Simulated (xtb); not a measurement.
**One shape, several levels: AlB2AsH6 (SMILES [BH2][AlH][AsH]B)**

Aim: a comparison of 4 runs (GFN-FF, GFN2-xTB, GFN0-xTB, GFN1-xTB) of AlB2AsH6. 

Program for the calculation: xtb 6.7.1.

6 further runs of the same task are left out: 1 that didn't finish, 5 set aside as unsound or not needed.

## (1) Starting point

The species is AlB2AsH6 (10 atoms), meant as a singlet with charge 0. As SMILES, `[BH2][AlH][AsH]B`. Geometry: optimised at GFN2-xTB. This is one conformer, not always the lowest.

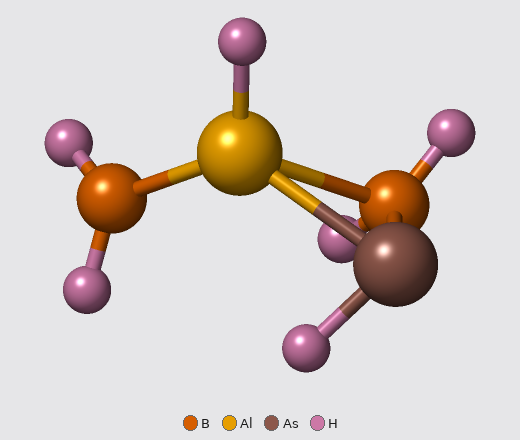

The structure, seen from a chosen angle (boron orange, aluminium amber, arsenic brown, hydrogen pink).

## (2) Energy and gradient at GFN-FF (run 1)

Contents of mol.coord:

```
$coord
     -1.587717654293      3.281261861290     -0.281546515856  b
      0.519944915108      0.672704705844      1.741788914959  al
     -0.056474465234     -3.934778288065      1.695061657076  as
      1.584822593870     -2.484336008644     -1.258092726374  b
     -3.699849425978      2.830256044935     -0.864228448575  h
     -0.771104634880      5.093650944266     -1.290635699966  h
      2.600240470772      1.499473113451      3.714345515080  h
     -2.726020641627     -2.921448558531      1.029913966004  h
      3.780149558192     -2.730125126769     -1.568036156705  h
      0.512854662688     -1.403416444810     -2.912899437543  h
$end
```

Launch:

```
$ xtb mol.coord -c 0 -u 0 --gfnff --grad > mol.out 2> xtb.err
```

Standard output:

```text
* xtb version 6.7.1
[...]
         ::                     SUMMARY                     ::
         :::::::::::::::::::::::::::::::::::::::::::::::::::::
         :: total energy              -0.762509652181 Eh    ::
         :: gradient norm              0.052013903706 Eh/a0 ::
         ::.................................................::
         :: bond energy               -0.785069023831 Eh    ::
         :: angle energy               0.004044808187 Eh    ::
         :: torsion energy             0.001728193517 Eh    ::
         :: repulsion energy           0.027569140772 Eh    ::
         :: electrostat energy        -0.006108185716 Eh    ::
         :: dispersion energy         -0.004654458448 Eh    ::
         :: HB energy                  0.000000000000 Eh    ::
         :: XB energy                  0.000000000000 Eh    ::
         :: bonded atm energy         -0.000020126662 Eh    ::
         :: external energy            0.000000000000 Eh    ::
         :: add. restraining           0.000000000000 Eh    ::
         :: total charge              -0.000000000000 e     ::
[...]
molecular dipole:
                 x           y           z       tot (Debye)
 q only:        0.009      -0.096       0.151       0.456
           -------------------------------------------------
          | TOTAL ENERGY               -0.762509652181 Eh   |
          | GRADIENT NORM               0.052013903706 Eh/α |
           -------------------------------------------------
########################################################################
[WARNING] Runtime exception occurred
-1- gfnff_setup: Could not read topology file.
########################################################################
[...]
```

Standard error:

```text
normal termination of xtb
```

Run time: 0.021 s. Hardware: 1 thread of Intel Xeon 6975P-C (Granite Rapids), shared host.

## (3) Energy and gradient at GFN2-xTB (run 2)

Contents of .CHRG:

```
0
```

Contents of .UHF:

```
0
```

Contents of struc.xyz:

```xyz
10

B     -0.84018400     1.73636900    -0.14898800
Al     0.27514300     0.35598000     0.92171500
As    -0.02988500    -2.08219500     0.89698800
B      0.83865200    -1.31465400    -0.66575400
H     -1.95787600     1.49770700    -0.45733000
H     -0.40805100     2.69544400    -0.68297500
H      1.37598800     0.79348700     1.96554700
H     -1.44254800    -1.54596400     0.54500700
H      2.00036900    -1.44472000    -0.82976900
H      0.27139100    -0.74265600    -1.54144000
```

Launch:

```
$ xtb struc.xyz --grad --json --gfn 2 > out.txt 2> xtb.err
```

Standard output:

```text
* xtb version 6.7.1
[...]
          :  # basis functions                  34          :
[...]
          :  # electrons                        20          :
[...]
          :  Hamiltonian                  GFN2-xTB          :
[...]
          :  net charge                          0          :
          :  unpaired electrons                  0          :
[...]
   *** convergence criteria satisfied after 16 iterations ***
[...]
         ::                     SUMMARY                     ::
         :::::::::::::::::::::::::::::::::::::::::::::::::::::
         :: total energy              -8.890851013446 Eh    ::
         :: gradient norm              0.000425916596 Eh/a0 ::
         :: HOMO-LUMO gap              1.451687504689 eV    ::
         ::.................................................::
         :: SCC energy                -8.960467810705 Eh    ::
         :: -> isotropic ES            0.048539010295 Eh    ::
         :: -> anisotropic ES          0.001931226975 Eh    ::
         :: -> anisotropic XC         -0.006537963367 Eh    ::
         :: -> dispersion             -0.006466935983 Eh    ::
         :: repulsion energy           0.069616797259 Eh    ::
         :: add. restraining           0.000000000000 Eh    ::
         :: total charge               0.000000000000 e     ::
         :::::::::::::::::::::::::::::::::::::::::::::::::::::
[...]
        10        2.0000           -0.3470721              -9.4443 (HOMO)
        11                         -0.2937236              -7.9926 (LUMO)
[...]
          | TOTAL ENERGY               -8.890851013446 Eh   |
          | GRADIENT NORM               0.000425916596 Eh/α |
          | HOMO-LUMO GAP               1.451687504689 eV   |
           -------------------------------------------------
[...]
```

Standard error:

```text
normal termination of xtb
```

It took 0.029 s on 1 thread of Intel Xeon 6975P-C (Granite Rapids), shared host.

Run 3 isn't shown in full; the table further down has it.

## (4) Energy and gradient at GFN1-xTB (run 4)

Contents of geom.xyz:

```xyz
10

B     -0.840184     1.736369    -0.148988
Al     0.275143     0.355980     0.921715
As    -0.029885    -2.082195     0.896988
B      0.838652    -1.314654    -0.665754
H     -1.957876     1.497707    -0.457330
H     -0.408051     2.695444    -0.682975
H      1.375988     0.793487     1.965547
H     -1.442548    -1.545964     0.545007
H      2.000369    -1.444720    -0.829769
H      0.271391    -0.742656    -1.541440
```

Launch:

```
$ xtb --json -c 0 --grad --gfn1 -- geom.xyz > xtb.out 2> xtb.err
```

Standard output:

```text
* xtb version 6.7.1
[...]
          :  # basis functions                  40          :
[...]
          :  # electrons                        20          :
[...]
          :  Hamiltonian                  GFN1-xTB          :
[...]
          :  net charge                          0          :
          :  unpaired electrons                  0          :
[...]
   *** convergence criteria satisfied after 13 iterations ***
[...]
         ::                     SUMMARY                     ::
         :::::::::::::::::::::::::::::::::::::::::::::::::::::
         :: total energy              -9.580373115916 Eh    ::
         :: gradient norm              0.032244548325 Eh/a0 ::
         :: HOMO-LUMO gap              1.956051538662 eV    ::
         ::.................................................::
         :: SCC energy                -9.656912873901 Eh    ::
         :: -> electrostatic           0.007143196869 Eh    ::
         :: repulsion energy           0.080031104855 Eh    ::
         :: dispersion energy         -0.003491346869 Eh    ::
         :: halogen bond corr.         0.000000000000 Eh    ::
         :: add. restraining           0.000000000000 Eh    ::
         :: total charge               0.000000000000 e     ::
         :::::::::::::::::::::::::::::::::::::::::::::::::::::
[...]
        10        2.0000           -0.3871064             -10.5337 (HOMO)
        11                         -0.3152228              -8.5776 (LUMO)
[...]
          | TOTAL ENERGY               -9.580373115916 Eh   |
          | GRADIENT NORM               0.032244548325 Eh/α |
          | HOMO-LUMO GAP               1.956051538662 eV   |
           -------------------------------------------------
[...]
```

Standard error:

```text
normal termination of xtb
```

Run time: 0.029 s. Hardware: 1 thread of Intel Xeon 6975P-C (Granite Rapids), shared host.

## (5) The series

| run | level | energy (Eh) | dipole moment (D) | dispersion energy (kJ/mol) | largest force (eV/Å) | wall time |
| --- | --- | --- | --- | --- | --- | --- |
| 1 | GFN-FF | -0.762510 | 0.46 | -12.22 | 1.626 | 0.021 s |
| 2 | GFN2-xTB | -8.890851 | 2.12 | -16.98 | 0.011 | 0.029 s |
| 3 | GFN0-xTB | -9.692218 | 5.09 | -6.27 | 1.261 | 0.029 s |
| 4 | GFN1-xTB | -9.580373 | 1.72 | -9.17 | 0.903 | 0.029 s |

## (6) Summary of results

| quantity | value |
| --- | --- |
| run 4: total energy | -9.58037 Eh |
| run 4: dipole moment | 1.72 D |
| run 4: HOMO energy | -10.53 eV |
| run 4: LUMO energy | -8.58 eV |
| run 4: HOMO–LUMO gap | 1.96 eV |
| run 4: dispersion energy | -9.17 kJ/mol |
| run 4: largest force on an atom | 0.903 eV/Å |

In words: The dipole moment (its size) runs from 0.46 D (GFN-FF) to 5.09 D (GFN0-xTB). The two dipoles point in opposite directions. Over runs 2, 3, 4 the HOMO–LUMO gap runs from 1.45 eV (GFN2-xTB) to 2.21 eV (GFN0-xTB). Force-field and semi-empirical energies have zeros of their own, so their totals don't compare. All runs together took 0.11 s, the longest 0.029 s.
